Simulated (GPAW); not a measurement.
## CH4FSi: solvation calculation (part 1 of 2)

- system: CH4FSi, multiplicity 2, SMILES FC[SiH2]
- method: WC/real-space grid, UKS, scalar-relativistic datasets, Held-Walter continuum solvent water (GPAW 26.7.0)

The geometry comes from this level: GFN2-xTB. Figures and captions count atoms from 1; the log counts them from 0 in places.

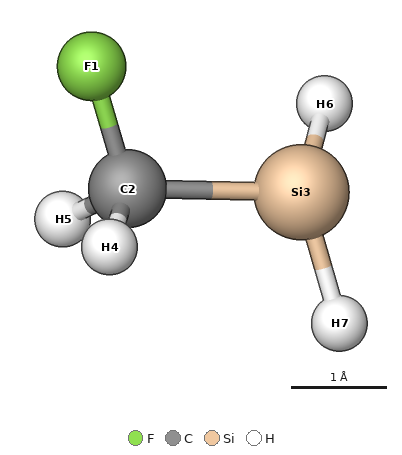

Fig. 1: The structure as given in the input (ball-and-stick view, seen at a tilt; atoms are numbered from 1 in the order of the input).

Input (solv.py):
```python
import numpy as np
from ase import Atoms
from ase.units import Bohr, Debye, kcal, mol
from gpaw import GPAW, setup_paths
from gpaw.atom.configurations import parameters
from gpaw.atom.generator import Generator
from gpaw.solvation import SolvationGPAW, get_HW14_water_kwargs

# Structure
positions_bohr = np.array(
              [[ -3.471162,  -0.047905,   0.137969],
               [ -1.107757,  -0.435884,  -0.900738],
               [  1.465199,   0.017234,   1.602715],
               [ -1.128318,  -2.339840,  -1.705289],
               [ -0.938136,   0.923547,  -2.453110],
               [  1.266041,   2.477507,   2.813538],
               [  3.914133,  -0.594640,   0.504916]])
atoms = Atoms(['F', 'C', 'Si', 'H', 'H', 'H', 'H'], positions=positions_bohr * Bohr)
atoms.set_cell([13.0, 13.0, 13.0])
atoms.center()
atoms.set_initial_magnetic_moments([0.333333, 0.333333, 0.333333, 0.0, 0.0, 0.0, 0.0])

# No datasets are shipped for this functional: make them
for symbol in ['C', 'F', 'H', 'Si']:
    Generator(symbol, xcname='WC', scalarrel=True, nofiles=True, txt=None).run(**parameters[symbol])
setup_paths.insert(0, '.')

# DFT calculator
calc = GPAW(mode='fd',
            occupations={'name': 'marzari-vanderbilt', 'width': 0.5, 'fixmagmom': True},
            symmetry='off',
            h=0.22,
            xc='WC',
            maxiter=60,
            legacy_gpaw=True,
            txt='-')
atoms.calc = calc
e_gas = atoms.get_potential_energy()
mu_gas = np.linalg.norm(atoms.get_dipole_moment()) / Debye

solvent = get_HW14_water_kwargs()
calc = SolvationGPAW(mode='fd',
                     h=0.22,
                     xc='WC',
                     occupations={'name': 'marzari-vanderbilt', 'width': 0.5, 'fixmagmom': True},
                     maxiter=60,
                     symmetry='off',
                     txt='-',
                     **solvent)
atoms.calc = calc
e_sol = atoms.get_potential_energy()
mu_sol = np.linalg.norm(atoms.get_dipole_moment()) / Debye
dg = (e_sol - e_gas) / (kcal / mol)
print(f'Solvation free energy: {dg:.2f} kcal/mol')
print(f'Dipole {mu_gas:.3f} D in gas, {mu_sol:.3f} D in solution')
```

Machine: 1 thread of AMD EPYC (Zen 3), 189 GiB of memory available, shared host.

Run as:
```bash
python3 solv.py
```

What the program printed:
```
___ ___ ___ _ _ _
 |   |   |_  | | | |
 | | | | | . | | | |
 |__ |  _|___|_____|  26.7.0
 |___|_|

units:  Angstrom and eV
cores:  1
OpenMP: False

Versions:
  Python: 3.12.14
  ASE:    3.29.0
  Numpy:  2.5.5
  Scipy:  1.18.1
  Libxc:  7.0.0

Input parameters:
  h: 0.22
  maxiter: 60
  mode: fd
  occupations: {fixmagmom: True,
                name: marzari-vanderbilt,
                width: 0.5}
  symmetry: off
  xc: WC

System changes: positions, numbers, cell, pbc, initial_charges, initial_magmoms

Initialize ...

species:
  F:
    name:    Fluorine
    Z:       9.0
    valence: 7
    core:    2
    charge:  0.0  # [|e|]
    file:    F.WC
    compensation charges:
      type: gauss
      rc: 0.20  # [Å]
      lmax: 2
    cutoffs:
      filter: 1.14  # [Å]
      core: 0.74  # [Å]
    projectors
    | kind |    occ | energy [eV] | rcut [Å] |
    |------|--------|-------------|----------|
    |   2s |  2.000 |     -29.742 |    0.635 |
    |   2p |  5.000 |     -11.086 |    0.635 |
    |    s |        |      -2.530 |    0.635 |
    |    p |        |      16.125 |    0.635 |
    |    d |        |       0.000 |    0.635 |

    Using partial waves for F as LCAO basis

  C:
    name:    Carbon
    Z:       6.0
    valence: 4
    core:    2
    charge:  0.0  # [|e|]
    file:    C.WC
    compensation charges:
      type: gauss
      rc: 0.20  # [Å]
      lmax: 2
    cutoffs:
      filter: 1.14  # [Å]
      core: 1.14  # [Å]
    projectors
    | kind |    occ | energy [eV] | rcut [Å] |
    |------|--------|-------------|----------|
    |   2s |  2.000 |     -13.666 |    0.635 |
    |   2p |  2.000 |      -5.241 |    0.635 |
    |    s |        |      13.545 |    0.635 |
    |    p |        |      21.971 |    0.635 |
    |    d |        |       0.000 |    0.635 |

    Using partial waves for C as LCAO basis

  Si:
    name:    Silicon
    Z:       14.0
    valence: 4
    core:    10
    charge:  0.0  # [|e|]
    file:    Si.WC
    compensation charges:
      type: gauss
      rc: 0.33  # [Å]
      lmax: 2
    cutoffs:
      filter: 1.86  # [Å]
      core: 2.06  # [Å]
    projectors
    | kind |    occ | energy [eV] | rcut [Å] |
    |------|--------|-------------|----------|
    |   3s |  2.000 |     -10.776 |    1.058 |
    |   3p |  2.000 |      -4.051 |    1.058 |
    |    s |        |      16.435 |    1.058 |
    |    p |        |      23.161 |    1.058 |
    |    d |        |       0.000 |    1.058 |

    Using partial waves for Si as LCAO basis

  H:
    name:    Hydrogen
    Z:       1.0
    valence: 1
    core:    0
    charge:  0.0  # [|e|]
    file:    H.WC
    compensation charges:
      type: gauss
      rc: 0.15  # [Å]
      lmax: 2
    cutoffs:
      filter: 0.85  # [Å]
      core: 0.53  # [Å]
    projectors
    | kind |    occ | energy [eV] | rcut [Å] |
    |------|--------|-------------|----------|
    |   1s |  1.000 |      -6.369 |    0.476 |
    |    s |        |      20.842 |    0.476 |
    |    p |        |       0.000 |    0.476 |

    Using partial waves for H as LCAO basis

Reference energy: -11664.574059  # eV

Spin-polarized calculation.
Initial magnetic moment: 0.999999

Convergence criteria:
 Maximum [total energy] change in last 3 cyles: 0.0005 eV / valence electron
 Maximum integral of absolute [dens]ity change: 0.0001 electrons / valence electron
 Maximum integral of absolute [eigenst]ate change: 4e-08 eV^2 / valence electron
 Maximum number of scf [iter]ations: 60
 (Square brackets indicate name in SCF output, whereas a 'c' in
 the SCF output indicates the quantity has converged.)

Symmetries present (total): 1

  ( 1  0  0)
  ( 0  1  0)
  ( 0  0  1)

1 k-point (Gamma)
1 k-point in the irreducible part of the Brillouin zone
       k-points in crystal coordinates                weights
   0:     0.00000000    0.00000000    0.00000000          1/1

Wave functions: Uniform real-space grid
  Kinetic energy operator: 6*3+1=19 point O(h^6) finite-difference Laplacian
  ScaLapack parameters: grid=1x1, blocksize=None
  Wavefunction extrapolation:
    Improved wavefunction reuse through dual PAW basis

Occupation numbers: Fixed magnetic moment: 1.000
Marzari-Vanderbilt:
  width: 0.5000  # eV

Eigensolver
   Davidson(niter=2)

Densities:
  Coarse grid: 60*60*60 grid
  Fine grid: 120*120*120 grid
  Total Charge: 0.000000

Density mixing:
  Method: fullspin
  Backend: msr1
  Linear mixing parameter: 0.05
  old densities: 10
  Width of damping distribution: 1.1
  Damping of long wavelength oscillations: 1  # (no daming)

Hamiltonian:
  XC and Coulomb potentials evaluated on a 120*120*120 grid
  Using the WC Exchange-Correlation functional
  Interpolation: tri-quintic (5. degree polynomial)
  Poisson solver: FastPoissonSolver using
    Stencil: 6*3+1=19 point O(h^6) finite-difference Laplacian
    FFT axes: []
    FST axes: [np.int64(0), np.int64(1), np.int64(2)]

XC parameters: WC with 2 nearest neighbor stencil

Memory estimate:
  Process memory now: 290.02 MiB
  Calculator: 216.86 MiB
    Density: 91.36 MiB
      Arrays: 56.13 MiB
      Localized functions: 3.89 MiB
      Mixer: 31.34 MiB
    Hamiltonian: 42.00 MiB
      Arrays: 41.70 MiB
      XC: 0.00 MiB
      Poisson: 0.00 MiB
      vbar: 0.30 MiB
    Wavefunctions: 83.50 MiB
      Arrays psit_nG: 50.14 MiB
      Eigensolver: 32.93 MiB
      Projections: 0.01 MiB
      Projectors: 0.42 MiB

Total number of cores used: 1

Number of atoms: 7
Number of atomic orbitals: 16
Number of bands in calculation: 16
Number of valence electrons: 19
Bands to converge: occupied

... initialized

Initializing position-dependent things.

Density initialized from atomic densities
Creating initial wave functions:
  16 bands from LCAO basis set

         .-------------------------------.
        /|                               |
       / |                               |
      /  |                               |
     /   |                               |
    /    |                               |
   /     |                               |
  /      |                               |
 *       |                               |
 |       |                               |
 |       |             H                 |
 |       |             Si                |
 |       |      F         H              |
 |       |         CH                    |
 |       |        H                      |
 |       |                               |
 |       .-------------------------------.
 |      /                               /
 |     /                               /
 |    /                               /
 |   /                               /
 |  /                               /
 | /                               /
 |/                               /
 *-------------------------------*

Atomic positions and initial magnetic moments

Positions:
   0 F      4.545935    6.438225    6.477645    ( 0.0000,  0.0000,  0.3333)
   1 C      5.796595    6.232915    5.927985    ( 0.0000,  0.0000,  0.3333)
   2 Si     7.158145    6.472695    7.252755    ( 0.0000,  0.0000,  0.3333)
   3 H      5.785715    5.225385    5.502235    ( 0.0000,  0.0000,  0.0000)
   4 H      5.886355    6.952295    5.106505    ( 0.0000,  0.0000,  0.0000)
   5 H      7.052755    7.774615    7.893495    ( 0.0000,  0.0000,  0.0000)
   6 H      8.454065    6.148905    6.671825    ( 0.0000,  0.0000,  0.0000)

Unit cell:
           periodic     x           y           z      points  spacing
  1. axis:    no    13.000000    0.000000    0.000000    60     0.2167
  2. axis:    no     0.000000   13.000000    0.000000    60     0.2167
  3. axis:    no     0.000000    0.000000   13.000000    60     0.2167

  Lengths:  13.000000  13.000000  13.000000
  Angles:   90.000000  90.000000  90.000000

Effective grid spacing dv^(1/3) = 0.2167

iter:   1 00:00:13   -33.120235                   +0.9962
iter:   2 00:00:21   -32.992312   +0.09  -0.69    +0.9964
iter:   3 00:00:29   -31.590304   +0.29  -0.71    +0.9989
iter:   4 00:00:37   -31.429830   -0.37  -1.27    +0.9993
iter:   5 00:00:45   -31.416990   -0.73  -1.48    +0.9998
iter:   6 00:00:53   -31.417024   -1.42  -1.84    +1.0000
iter:   7 00:01:02   -31.417951c  -1.80  -2.20    +1.0000
iter:   8 00:01:10   -31.417569c  -2.51  -2.55    +1.0000
iter:   9 00:01:19   -31.417568c  -3.12  -3.06    +1.0000
iter:  10 00:01:28   -31.417568c  -3.60  -3.26    +1.0000
iter:  11 00:01:35   -31.417563c  -4.06  -3.51    +1.0000
iter:  12 00:01:44   -31.417563c  -4.64  -3.88    +1.0000
iter:  13 00:01:53   -31.417563c  -5.02  -4.26c   +1.0000
iter:  14 00:02:03   -31.417564c  -5.60  -4.42c   +1.0000
iter:  15 00:02:12   -31.417564c  -5.71  -4.65c   +1.0000
iter:  16 00:02:20   -31.417564c  -6.31  -4.57c   +1.0000
iter:  17 00:02:28   -31.417564c  -6.73  -5.00c   +1.0000
iter:  18 00:02:35   -31.417564c  -7.12  -4.84c   +1.0000
iter:  19 00:02:45   -31.417564c  -7.89c -5.36c   +1.0000

Converged after 19 iterations.

Dipole moment: (0.261527, -0.026424, -0.188435) |e|*Ang

Total magnetic moment: (0.000000, 0.000000, 0.999999)
Local magnetic moments:
   0 F  ( 0.000000,  0.000000, -0.001941)
   1 C  ( 0.000000,  0.000000,  0.005649)
   2 Si ( 0.000000,  0.000000,  0.298902)
   3 H  ( 0.000000,  0.000000,  0.000794)
   4 H  ( 0.000000,  0.000000,  0.009942)
   5 H  ( 0.000000,  0.000000,  0.005930)
   6 H  ( 0.000000,  0.000000,  0.002124)

Energy contributions relative to reference atoms: (reference = -11664.574059)

Kinetic:        +39.145343
Potential:      -40.789479
External:        +0.000000
XC:             -30.490167
Entropy (-ST):   +0.087210
Local:           +0.629529
SIC:             +0.000000
--------------------------
Free energy:    -31.417564
Extrapolated:   -31.417564

Spin contamination: 0.023612 electrons
                   Up                     Down
 Band  Eigenvalues  Occupancy  Eigenvalues  Occupancy
    0    -29.84093    1.00000    -29.84171    1.00000
    1    -17.24462    1.00000    -17.17342    1.00000
    2    -13.32656    1.00000    -12.94038    1.00000
    3    -12.15075    1.00000    -12.12914    1.00000
    4    -11.93885    1.00000    -11.89191    1.00000
    5    -10.57001    1.00000    -10.45875    1.00000
    6     -8.97273    1.00000     -8.79375    1.00001
    7     -8.17545    1.00000     -8.13721    1.00566
    8     -7.36286    1.00000     -7.25407    0.99434
    9     -5.09806    1.00000     -3.30868    0.00000
   10     -0.71757    0.00000     -0.47672    0.00000
   11     -0.20416    0.00000     -0.04550    0.00000
   12     -0.12214    0.00000      0.12128    0.00000
   13      0.13318    0.00000      0.40274    0.00000
   14      0.44329    0.00000      0.59403    0.00000
   15      0.57129    0.00000      0.93431    0.00000

Fermi levels: -4.63751, -6.80092

  ___ ___ ___ _ _ _
 |   |   |_  | | | |
 | | | | | . | | | |
 |__ |  _|___|_____|  26.7.0
 |___|_|

units:  Angstrom and eV
cores:  1
OpenMP: False

Versions:
  Python: 3.12.14
  ASE:    3.29.0
  Numpy:  2.5.5
  Scipy:  1.18.1
  Libxc:  7.0.0

Input parameters:
  h: 0.22
  maxiter: 60
  mode: fd
  occupations: {fixmagmom: True,
                name: marzari-vanderbilt,
                width: 0.5}
  symmetry: off
  xc: WC

Implicit solvation parameters:
Cavity:  EffectivePotentialCavity
  Surface Calculator: GradientSurface with 3 nn
  Volume Calculator: None
  EffectivePotentialCavity
    Potential: Power12Potential
      u0: 0.18eV
      pbc_cutoff: 1e-06
      tiny: 1e-10
    temperature: 298.15K
Dielectric:
  Type: LinearDielectric
  Solvent dielectric constant: 78.36
Interaction: SurfaceInteraction
  subscript: surf
  Surface_tension: 0.0011484376791625194 eV/(Angstrom^2)

Timing:                              incl.     excl.
```

Run time: the GPAW run behind this (7 atoms in its input) needed 8.7 min of wall time on one thread of AMD EPYC (Zen 3). The machine was shared with other jobs.
